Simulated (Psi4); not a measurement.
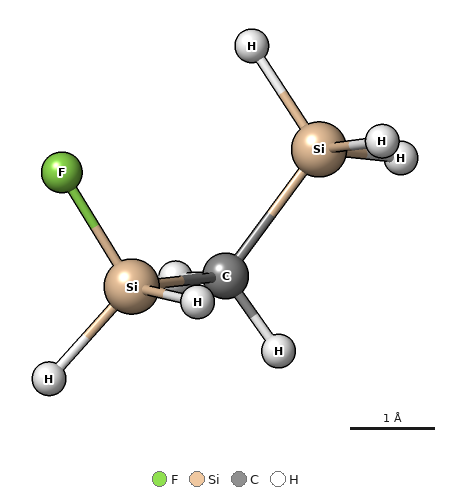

Fig. 1: The structure as given in the input (ball-and-stick view, seen at a tilt).

## Property calculation, with input and output: CH$_{7}$FSi$_{2}$

The run: property calculation of CH$_{7}$FSi$_{2}$, SMILES F[SiH2]C[SiH3]. Method and program: TPSS/cc-pVDZ, RKS (Psi4 1.11).

The geometry comes from this level: PBE0-D4/def2-TZVP.

### The input (ch7fsi2.in)
```
memory 1600 mb

molecule {
  F     -1.629100     1.667400     0.202000
  Si    -0.069200     1.498400     0.534400
  C      0.349200    -0.305900     0.605500
  Si    -0.157200    -1.306900    -0.899700
  H      0.694000     2.172900    -0.545000
  H      0.175700     2.177500     1.831400
  H      1.437100    -0.385200     0.722600
  H     -0.101300    -0.751100     1.498900
  H     -1.636400    -1.388400    -0.995700
  H      0.369900    -0.665700    -2.134100
  H      0.392600    -2.686000    -0.812200
  symmetry c1
}

set {
  reference rks
  puream true
  scf_type pk
  dft_radial_points 99
  dft_spherical_points 590
}

e_tot, wfn = energy('tpss/cc-pVDZ', return_wfn=True)
oeprop(wfn, 'DIPOLE', 'QUADRUPOLE', 'MULLIKEN_CHARGES', 'LOWDIN_CHARGES')
```

Run as:
```bash
psi4 -n 1 ch7fsi2.in ch7fsi2.out
```

### Output
```
Psi4 1.11 release

   => Loading Basis Set <=

    Name: CC-PVDZ
    Role: ORBITAL
    Keyword: BASIS

         ---------------------------------------------------------
                                   SCF
                              RKS Reference
                        1 Threads,   1525 MiB Core
         ---------------------------------------------------------

  ==> Geometry <==

    Molecular point group: c1
    Full point group: C1

    Geometry (in Angstrom), charge = 0, multiplicity = 1:

       Center              X                  Y                   Z               Mass
    ------------   -----------------  -----------------  -----------------  -----------------
         F           -1.291339574481     1.328842581770     0.197253447297    18.998403162730
         SI           0.268560425519     1.159842581770     0.529653447297    27.976926534650
         C            0.686960425519    -0.644457418230     0.600753447297    12.000000000000
         SI           0.180560425519    -1.645457418230    -0.904446552703    27.976926534650
         H            1.031760425519     1.834342581770    -0.549746552703     1.007825032230
         H            0.513460425519     1.838942581770     1.826653447297     1.007825032230
         H            1.774860425519    -0.723757418230     0.717853447297     1.007825032230
         H            0.236460425519    -1.089657418230     1.494153447297     1.007825032230
         H           -1.298639574481    -1.726957418230    -1.000446552703     1.007825032230
         H            0.707660425519    -1.004257418230    -2.138846552703     1.007825032230
         H            0.730360425519    -3.024557418230    -0.816946552703     1.007825032230

  Running in c1 symmetry.

  Rotational constants: A =      0.27698  B =      0.07615  C =      0.06550 [cm^-1]
  Rotational constants: A =   8303.70536  B =   2283.06914  C =   1963.57061 [MHz]
  Nuclear repulsion =  223.324481276510198

  Charge       = 0
  Multiplicity = 1
  Electrons    = 50
  Nalpha       = 25
  Nbeta        = 25

  ==> Algorithm <==

  SCF Algorithm Type is PK.
  DIIS enabled.
  MOM disabled.
  Fractional occupation disabled.
  Guess Type is SAD.
  Energy threshold   = 1.00e-06
  Density threshold  = 1.00e-06
  Integral threshold = 1.00e-12

  ==> Primary Basis <==

  Basis Set: CC-PVDZ
    Blend: CC-PVDZ
    Number of shells: 49
    Number of basis functions: 99
    Number of Cartesian functions: 103
    Spherical Harmonics?: true
    Max angular momentum: 2

  ==> DFT Potential <==

   => LibXC <=

    Version 7.1.2

   => Composite Functional: TPSS <=

    TPSS Meta-GGA XC Functional

    Deriv               =              1
    GGA                 =           TRUE
    Meta                =           TRUE

    Exchange Hybrid     =          FALSE
    MP2 Hybrid          =          FALSE

   => Exchange Functionals <=

    1.0000   XC_MGGA_X_TPSS

   => Correlation Functionals <=

    1.0000   XC_MGGA_C_TPSS

   => LibXC Density Thresholds  <==

    XC_MGGA_C_TPSS:  1.00E-15
    XC_MGGA_X_TPSS:  1.00E-15

   => Molecular Quadrature <=

    Radial Scheme          =       TREUTLER
    Pruning Scheme         =           NONE
    Nuclear Scheme         =       TREUTLER

    Blocking Scheme        =         OCTREE
    BS radius alpha        =              1
    Pruning alpha          =              1
    Radial Points          =             99
    Spherical Points       =            590
    Total Points           =         605628
    Total Blocks           =           4269
    Max Points             =            256
    Max Functions          =             99
    Weights Tolerance      =       1.00E-15

  ==> Integral Setup <==

  Using in-core PK algorithm.
   Calculation information:
      Number of atoms:                  11
      Number of AO shells:              49
      Number of primitives:            179
      Number of atomic orbitals:       103
      Number of basis functions:        99

      Integral cutoff                 1.00e-12
      Number of threads:                 1

  Performing in-core PK
  Using 24507450 doubles for integral storage.
  We computed 714234 shell quartets total.
  Whereas there are 750925 unique shell quartets.

  ==> DiskJK: Disk-Based J/K Matrices <==

    J tasked:                  Yes
    K tasked:                   No
    wK tasked:                  No
    Memory [MiB]:              732
    Schwarz Cutoff:          1E-12

  Cached 11.1% of DFT collocation blocks in 0.408 [GiB].

  Minimum eigenvalue in the overlap matrix is 7.9563615790E-03.
  Reciprocal condition number of the overlap matrix is 1.5134848739E-03.
    Using symmetric orthogonalization.

  ==> Pre-Iterations <==

  SCF Guess: Superposition of Atomic Densities via on-the-fly atomic UHF (no occupation information).

   -------------------------
    Irrep   Nso     Nmo
   -------------------------
     A         99      99
   -------------------------
    Total      99      99
   -------------------------

  ==> Iterations <==

                        Total Energy        Delta E     RMS |[F,P]|

   @RKS iter SAD:  -720.73280312626582   -7.20733e+02   0.00000e+00
   @RKS iter   1:  -720.94436793884165   -2.11565e-01   7.96863e-03 DIIS/ADIIS
   @RKS iter   2:  -720.52546231326892    4.18906e-01   1.10666e-02 DIIS/ADIIS
   @RKS iter   3:  -721.25731793100920   -7.31856e-01   8.64965e-04 DIIS/ADIIS
   @RKS iter   4:  -721.26221343911743   -4.89551e-03   3.41055e-04 DIIS/ADIIS
   @RKS iter   5:  -721.26257174230000   -3.58303e-04   2.31785e-04 DIIS/ADIIS
   @RKS iter   6:  -721.26278085260321   -2.09110e-04   2.16904e-05 DIIS
   @RKS iter   7:  -721.26278330311538   -2.45051e-06   7.38551e-06 DIIS
   @RKS iter   8:  -721.26278368610042   -3.82985e-07   8.34066e-07 DIIS
  Energy and wave function converged.

  ==> Post-Iterations <==

   Electrons on quadrature grid:
      Ntotal   =   49.9999990814 ; deviation = -9.186e-07

    Orbital Energies [Eh]
    ---------------------

    Doubly Occupied:

       1A    -65.733617     2A    -65.696663     3A    -24.410049
       4A     -9.996509     5A     -5.153034     6A     -5.120346
       7A     -3.531357     8A     -3.526527     9A     -3.526333
      10A     -3.495432    11A     -3.494980    12A     -3.494876
      13A     -1.103538    14A     -0.667402    15A     -0.500061
      16A     -0.480027    17A     -0.409533    18A     -0.389741
      19A     -0.383829    20A     -0.372931    21A     -0.331327
      22A     -0.311737    23A     -0.310458    24A     -0.293160
      25A     -0.280825

    Virtual:

      26A     -0.001402    27A      0.015087    28A      0.039423
      29A      0.050568    30A      0.067776    31A      0.074063
      32A      0.082853    33A      0.087198    34A      0.100127
      35A      0.123260    36A      0.245578    37A      0.247924
      38A      0.267819    39A      0.272621    40A      0.285623
      41A      0.304018    42A      0.315301    43A      0.333089
      44A      0.370273    45A      0.388441    46A      0.406567
      47A      0.426731    48A      0.438058    49A      0.449156
      50A      0.479153    51A      0.504182    52A      0.555530
      53A      0.562038    54A      0.594887    55A      0.637479
      56A      0.651010    57A      0.766459    58A      0.788373
      59A      0.837614    60A      0.842253    61A      0.881825
      62A      0.887058    63A      0.927445    64A      1.066088
      65A      1.162401    66A      1.178699    67A      1.201861
      68A      1.235707    69A      1.238512    70A      1.260710
      71A      1.414639    72A      1.439438    73A      1.446195
      74A      1.474853    75A      1.484210    76A      1.526012
      77A      1.560405    78A      1.590985    79A      1.616739
      80A      1.653086    81A      1.667662    82A      1.736832
      83A      1.765213    84A      1.857946    85A      1.870066
      86A      1.887214    87A      1.920473    88A      1.965947
      89A      2.001415    90A      2.023792    91A      2.098876
      92A      2.239502    93A      2.406064    94A      2.467141
      95A      3.531384    96A      3.536126    97A      3.597502
      98A      3.604895    99A      3.812752

    Final Occupation by Irrep:
              A
    DOCC [    25 ]
    NA   [    25 ]
    NB   [    25 ]

  @RKS Final Energy:  -721.26278368610042

   => Energetics <=

    Nuclear Repulsion Energy =            223.3244812765101983
    One-Electron Energy =               -1441.8666561313420971
    Two-Electron Energy =                 557.7830531917268218
    DFT Exchange-Correlation Energy =     -60.5036620229953428
    Empirical Dispersion Energy =           0.0000000000000000
    VV10 Nonlocal Energy =                  0.0000000000000000
    Total Energy =                       -721.2627836861004198

Computation Completed

Properties will be evaluated at   0.000000,   0.000000,   0.000000 [a0]

Properties computed using the SCF density matrix

 Multipole Moments:

 ------------------------------------------------------------------------------------
     Multipole            Electronic (a.u.)      Nuclear  (a.u.)        Total (a.u.)
 ------------------------------------------------------------------------------------

 L = 1.  Multiply by 2.5417464519 to convert [e a0] to [Debye]
 Dipole X            :         -4.1319406            4.6927971            0.5608565
 Dipole Y            :          4.6723171           -4.9164455           -0.2441284
 Dipole Z            :          0.9618948           -0.6323546            0.3295402
 Magnitude           :                                                    0.6948060

 ------------------------------------------------------------------------------------

	total time  =         63 seconds =       1.05 minutes

Properties will be evaluated at   0.000000,   0.000000,   0.000000 [a0]
OEProp: No title given, name of density matrix used for the following properties is 'SCF density'

 Multipole Moments:

 ------------------------------------------------------------------------------------
     Multipole            Electronic (a.u.)      Nuclear  (a.u.)        Total (a.u.)
 ------------------------------------------------------------------------------------

 L = 1.  Multiply by 2.5417464519 to convert [e a0] to [Debye]
 Dipole X            :         -4.1319406            4.6927971            0.5608565
 Dipole Y            :          4.6723171           -4.9164455           -0.2441284
 Dipole Z            :          0.9618948           -0.6323546            0.3295402
 Magnitude           :                                                    0.6948060

 L = 2.  Multiply by 1.3450342976 to convert [e a0^2] to [Debye ang]
 Quadrupole XX       :       -125.7215345           94.8495253          -30.8720092
 Quadrupole XY       :         62.6369890          -61.7123390            0.9246500
 Quadrupole XZ       :         -3.4490035            3.8419964            0.3929929
 Quadrupole YY       :       -376.9556866          345.3920609          -31.5636257
 Quadrupole YZ       :       -129.3874564          128.6344429           -0.7530135
 Quadrupole ZZ       :       -139.3132521          109.0069290          -30.3063231
 Traceless XX        :         88.2752899          -88.2333131            0.0419768
 Traceless YY        :       -162.9588622          162.3092225           -0.6496397
 Traceless ZZ        :         74.6835723          -74.0759094            0.6076629

 ------------------------------------------------------------------------------------
  Mulliken Charges: (a.u.)
   Center  Symbol    Alpha    Beta     Spin     Total
       1     F     4.64720  4.64720  0.00000 -0.29439
       2    SI     6.72669  6.72669  0.00000  0.54661
       3     C     3.14314  3.14314  0.00000 -0.28629
       4    SI     6.89231  6.89231  0.00000  0.21537
       5     H     0.54275  0.54275  0.00000 -0.08550
       6     H     0.54292  0.54292  0.00000 -0.08584
       7     H     0.46802  0.46802  0.00000  0.06396
       8     H     0.46698  0.46698  0.00000  0.06605
       9     H     0.51878  0.51878  0.00000 -0.03756
      10     H     0.52439  0.52439  0.00000 -0.04877
      11     H     0.52682  0.52682  0.00000 -0.05364

   Total alpha = 25.00000, Total beta = 25.00000, Total charge =  0.00000

  Lowdin Charges: (a.u.)
   Center  Symbol    Alpha    Beta     Spin     Total
       1     F     4.55468  4.55468  0.00000 -0.10937
       2    SI     6.81264  6.81264  0.00000  0.37472
       3     C     3.15639  3.15639  0.00000 -0.31278
       4    SI     6.83893  6.83893  0.00000  0.32215
       5     H     0.54239  0.54239  0.00000 -0.08479
       6     H     0.54294  0.54294  0.00000 -0.08589
       7     H     0.47352  0.47352  0.00000  0.05295
       8     H     0.47549  0.47549  0.00000  0.04902
       9     H     0.53260  0.53260  0.00000 -0.06520
      10     H     0.53453  0.53453  0.00000 -0.06907
      11     H     0.53587  0.53587  0.00000 -0.07175

  Total alpha = 25.00000, Total beta = 25.00000, Total charge =  0.00000

    Psi4 run time: 0:01:03.79
```

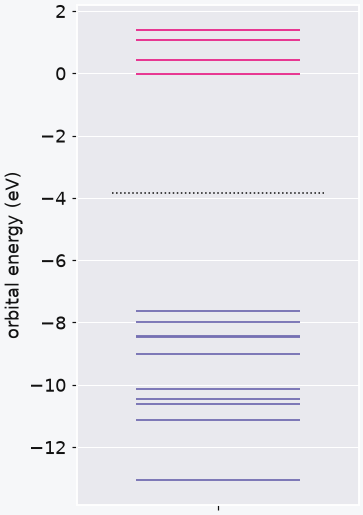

Fig. 2: Orbital energies near the frontier; the dotted line parts filled from empty levels, and levels within 0.02 eV of each other stand side by side. Highest filled −7.64 eV, lowest empty −0.04 eV, 7.60 eV apart.

### Key numbers

| quantity | value |
| --- | --- |
| outcome | converged |
| total energy | −721.262784 hartree |
| basis functions | 99 |
| HOMO | −7.64 eV |
| LUMO | −0.04 eV |
| dipole moment | 1.77 D |
| hardware | 1 thread of AMD EPYC (Zen 3), 24 GiB of memory available, shared host |
| wall time | 65 s |
| peak memory | 0.95 GiB |
